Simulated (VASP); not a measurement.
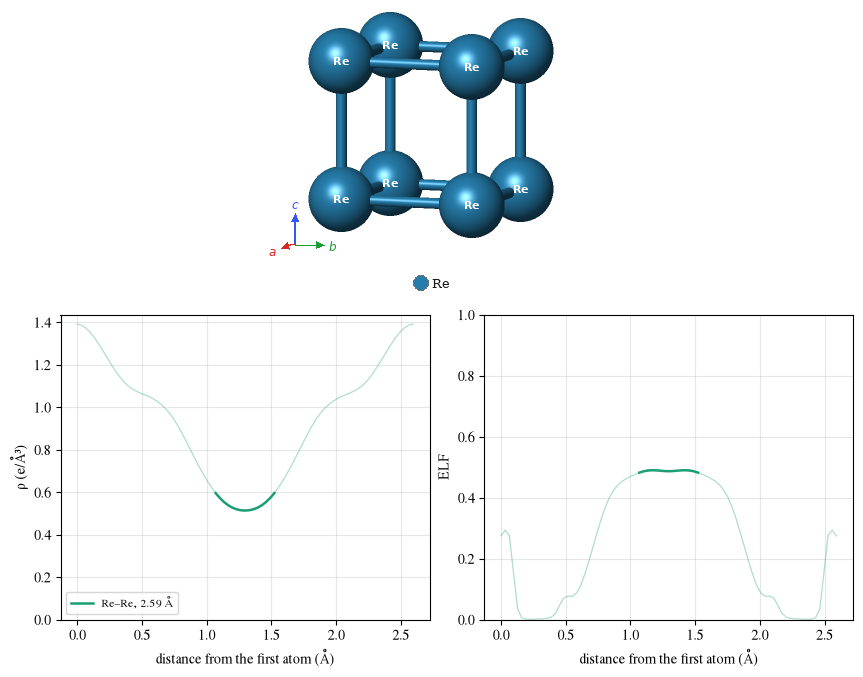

Re. Valence charge density (pseudo) and electron localisation function along straight lines between neighbouring atoms. Thin, pale parts lie inside the atomic spheres. The structure is drawn too.

Space group Pm-3m; a generated structure, not necessarily the stable one.

The calculation used VASP, VASP Kohn-Sham DFT of a periodic cell, RPBE, VASP PAW PBE potentials, recommended.

The density is the valence pseudo-density of a PAW calculation; it isn't the true density close to the nuclei.

```
Re
1.0
     2.59124    0.00000    0.00000
     0.00000    2.59124    0.00000
     0.00000    0.00000    2.59124
Re
1
Direct
  0.00000 0.00000 0.00000
```

Q: What can be read from the curves?

A: Re–Re (2.59 Å): ρ is about 0.51 e/Å³ halfway; the ELF is about 0.50 at the midpoint.

The RPBE single point behind this took 16 s of wall time on one MPI rank of Intel Xeon 6975P-C (Granite Rapids). Launch command: `mpirun -np 1 vasp_std > vasp.out`. The host was shared, so the time is rough.
